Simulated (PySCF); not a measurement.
# Energy and gradient calculation of GaBH$_{3}$SCl

The run: energy and gradient calculation of GaBH$_{3}$SCl. Method and program: BLYP/STO-3G, RKS (PySCF 2.14.0).

The run did not end well. The geometry comes from this level: GFN2-xTB.

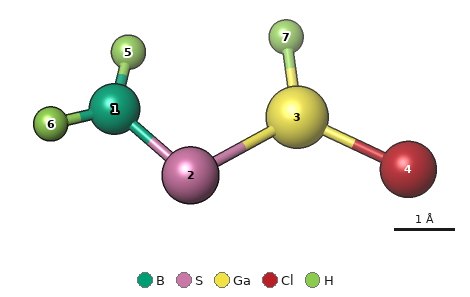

**Figure 1.** The structure (ball-and-stick view, seen at a tilt; atoms are numbered from 1 in the order of the input). Sticks mark near contacts.

Input file (input.py):
```python
# B[S][GaH][Cl]
import pyscf.grad
from pyscf import gto, dft

molecule = gto.M(
    atom='mol.xyz',
    verbose=3,
    basis='sto-3g',
    charge=0,
    spin=0,
    max_memory=1860,
)

ks = dft.RKS(molecule, xc='blyp')
ks.conv_tol = 1e-10
ks.grids.level = 5
ks.kernel()
if not ks.converged:
    ks = ks.newton().run(ks.mo_coeff, ks.mo_occ)

energy = ks.e_tot
print('E = %.10f Eh' % energy)
grad = ks.Gradients().kernel()
dip = ks.dip_moment()
pop, q = ks.mulliken_pop()
```

File mol.xyz:
```
7

B     -0.709580     1.420210     0.455740
S     -1.321410    -0.171280     0.028980
Ga     0.591850    -1.290330    -0.413750
Cl     0.510000    -3.293120    -0.976830
H      0.445330     1.638810     0.442920
H     -1.492500     2.234210     0.744920
H      1.976300    -0.538500    -0.281980
```

Command:
```bash
OMP_NUM_THREADS=1 python input.py
```

What the program printed:
```
SCF not converged.
SCF energy = -2776.20421587373
```

What the run reported:

| quantity | value |
| --- | --- |
| outcome | stopped at the time limit |
| basis functions | 44 |
| hardware | 1 thread of Intel Xeon @ 2.50GHz (Skylake/Cascade Lake), 189 GiB of memory available, shared host |
| wall time | 2.5 min |
| peak memory | 0.36 GiB |

What went wrong:

The run was cut off by its time limit, so the output is incomplete.
